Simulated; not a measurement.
# Which site? a vacancy of Ga in generalised stacking fault on (111) (glide set) of a GaP-AlP solid solution (72 atoms): runs compared

Aim: make a vacancy of Ga at several sites of generalised stacking fault on (111) (glide set) of a GaP-AlP solid solution (72 atoms), relax each, and compare their energies.

Computed with an electronic-structure code: Kohn-Sham DFT, revPBE, PAW (set soft_1), plane waves.

## Step 1: The cell as built

The cell holds 72 atoms: 18 Al, 36 P and 18 Ga. Its edges and angles: a = 6.683 Å, b = 11.576 Å, c = 19.176 Å, α = 90.0°, β = 85.0°, γ = 90.0°. It derives from GaP and AlP. Zinc-blende GaP lattice (a = 5.4569 Å, the value set for the mixture), cell with z along [111], 1 x 3 x 2 periods; the third cell vector is tilted by 0.250 of 1/2[11-2] and lengthened by 0.2 Å, so the cell holds one fault (glide set); displaced by a Gaussian of 0.01 Å; 18 of 36 Ga sites given to Al at random (lattice constant by Vegard's rule between GaP and AlP).

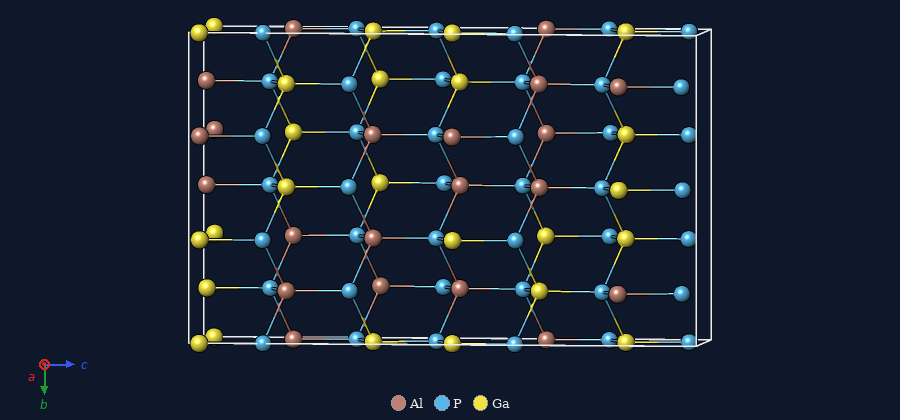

The cell as built. Bonds to atoms that aren't drawn are left out. Some periodic images of atoms are drawn too.

## Step 2: The reference run

The reference is a single point at the end of the relaxation.

Every defect cell starts from the geometry of this run and is relaxed in the fixed cell.

Its input, with most atom lines left out:

```yaml
crystal:
  lattice:
    - [6.68331, 0.0, 0.0]
    - [0.0, 11.57583, 0.0]
    - [1.67083, 0.0, 19.10326]
  atoms:
    - { symbol: Al, position: [0.53859, 0.16683, 0.01577] }
    - { symbol: P, position: [0.49028, 0.16674, 0.14031] }
    - { symbol: Ga, position: [0.81169, 0.16669, 0.18301] }
    - { symbol: P, position: [0.76908, 0.16676, 0.30738] }
    - { symbol: Ga, position: [0.03914, 0.0, 0.0163] }
    - { symbol: P, position: [0.99149, 0.99999, 0.14103] }
    - { symbol: Al, position: [0.31312, 0.00038, 0.18257] }
    [... atom lines 8 to 72 left out ...]
kpoints:
  mp_grid: { grid: [2, 1, 1] }
hamiltonian:
  xc: revpbe
  pseudopotentials: { kind: paw, paw: { folder: soft_1 } }
scf:
  occupations: { method: gaussian, width: 0.05 }
output:
  forces: true
  stress: true
  populations: true
  dos:
    method: { smearing: { sigma: 0.1 } }
    de: 0.1
    projected: { site_lists: { Al: [Al], Ga: [Ga], P: [P] } }
  eigenvalues: true
  write_density: true
  write_potential: true
  volumetric_format: npy
```

| Property | Result |
| --- | --- |
| free energy per atom | -1461.1479 eV/atom |
| r.m.s. force component | 0.00407 eV/Å |
| pressure | 2.949 GPa |

Filled and empty levels are parted by 1.75 eV on the run's k-points; the mesh holds the band edges only if they fold onto it, so the gap at this level can be narrower or closed, while semilocal functionals tend to narrow gaps against experiment.

## Step 3: The runs

Each row is one run, on 4 threads of Intel Xeon Platinum 8488C (Sapphire Rapids), shared host. The free energy is the program's total, comparable only between runs with the same functional, potentials and atoms.

```
                                 run  atoms    outcome  ionic steps, all passes  free energy (eV)  time  host memory (GiB)
           Single point at the start     72  converged                        -       -105198.366  13 s                4.3
                          Relaxation     72  converged                        4       -105202.646  35 s                4.4
Single point at the relaxed geometry     72  converged                        -       -105202.646  20 s                4.3
             Vacancy of Ga, site Ga3     71  converged                        4       -101411.669  52 s                4.3
            Vacancy of Ga, site Ga53     71  converged                        4       -101411.702  59 s                4.3
            Vacancy of Ga, site Ga43     71  converged                        3       -101411.587  43 s                4.3
             Vacancy of Ga, site Ga9     71  converged                        3       -101411.591  43 s                4.3
```

The surroundings of site Ga53, the cheapest one, after relaxation: 10 atoms, nearest first, with positions taken from that point. Atoms keep their numbers of the cell before the removal, where the removed atom was number 53.

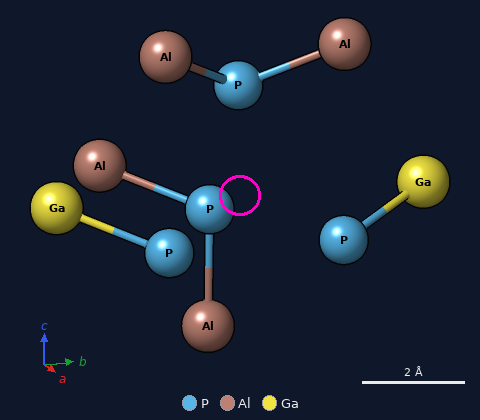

The atoms of the table, within 3.8 Å (arrows a, b, c point along x, y, z); some may hide others. A ring marks the centre wherever it is empty.

| atom | x | y | z | distance (Å) | bonds |
| --- | --- | --- | --- | --- | --- |
| P52 | -2.01 | 0.01 | -0.72 | 2.13 | 3 |
| P54 | -0.12 | 0.00 | 2.20 | 2.20 | 3 |
| P48 | 1.08 | 1.79 | -0.78 | 2.24 | 3 |
| P26 | 1.11 | -1.81 | -0.79 | 2.26 | 3 |
| Al51 | -2.10 | 0.00 | -3.09 | 3.74 | 4 |
| Al1 | 0.98 | -1.85 | 3.14 | 3.77 | 4 |
| Al11 | 0.98 | 1.85 | 3.14 | 3.77 | 4 |
| Ga31 | 0.00 | -3.78 | 0.01 | 3.78 | 4 |
| Ga67 | -0.01 | 3.78 | 0.02 | 3.78 | 4 |
| Al55 | -3.32 | -1.84 | 0.00 | 3.79 | 4 |

The column of bonds counts only the pairs P-Al within 2.77 Å, P-Ga within 2.77 Å; other neighbours, such as metal atoms beside each other in a compound, aren't counted, and periodic images can show an atom twice.

## Step 4: The sites compared

All these cells hold the same atoms, so their energies can be compared with no chemical potential.

| site | neighbours | mean distance (Å) | atoms within 6 Å | energy over the best site (eV) | before relaxation (eV) | gain on relaxing (eV) |
| --- | --- | --- | --- | --- | --- | --- |
| Ga53 | P4 | 2.38 | 43 | 0.00 | 0.00 | 0.22 |
| Ga3 | P4 | 2.37 | 45 | 0.03 | 0.05 | 0.25 |
| Ga9 | P4 | 2.37 | 42 | 0.11 | 0.12 | 0.24 |
| Ga43 | P4 | 2.38 | 42 | 0.11 | 0.12 | 0.22 |

Neighbours are those of the relaxed host within 2.77 Å (P-Ga); other pairs aren't counted.

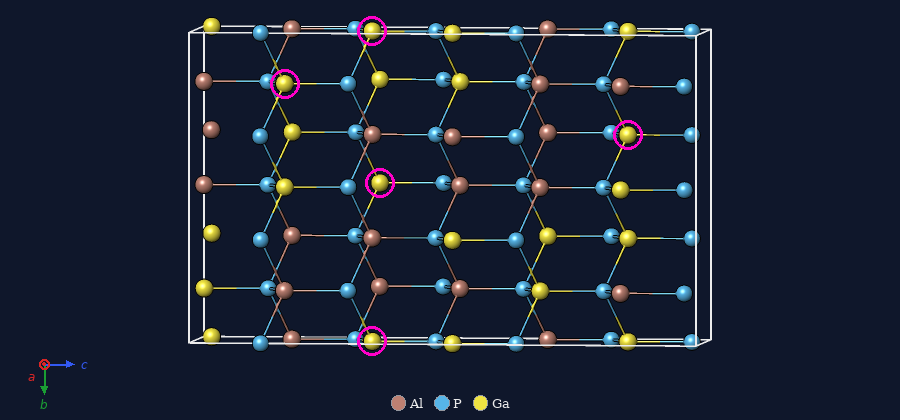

The relaxed cell with the tried sites ringed. Bonds to atoms that aren't drawn are left out. Some periodic images of atoms are drawn too.

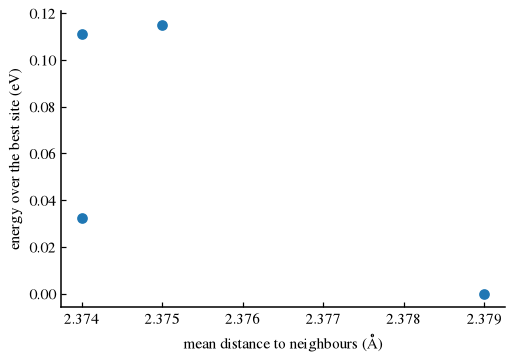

Site energy against the site's surroundings.

## Step 5: Outcome

The cheapest site is Ga53 (4 neighbours, P4); the dearest, Ga43 (4 neighbours, P4), costs 0.11 eV more. Over 4 sites the energy shows no clear trend with the mean distance to neighbours. Sites with the same first shell differ by up to 0.11 eV, from their geometry, farther neighbours or both. Relaxation gains 0.22 to 0.25 eV and leaves the best site the same.

Caveats: Defects are neutral and interact with their images. Only 4 of the 18 Ga sites were tried; unless symmetry makes the others alike to these, a cheaper one may exist. The change leaves an odd electron count, and these runs have no spin polarisation. Atoms were free to move along the slip, so the relaxation can undo part or all of it. The host structure and its lattice constant were typed by rule, without a check against the phase diagram. The pressure of 2.9 GPa says that the cell would expand at this level of theory.

The DFT runs together took 4.4 min of wall time.

[Logs are printed without paths, hosts, clocks, repeated set-up lines and the standing remarks that a program may print on its own settings, such as how far it seeks lower states.]

[Hosts, paths, dates, database ids (printed as entryN), source tags and the programs' standing remarks are cut or masked in the printed files.]
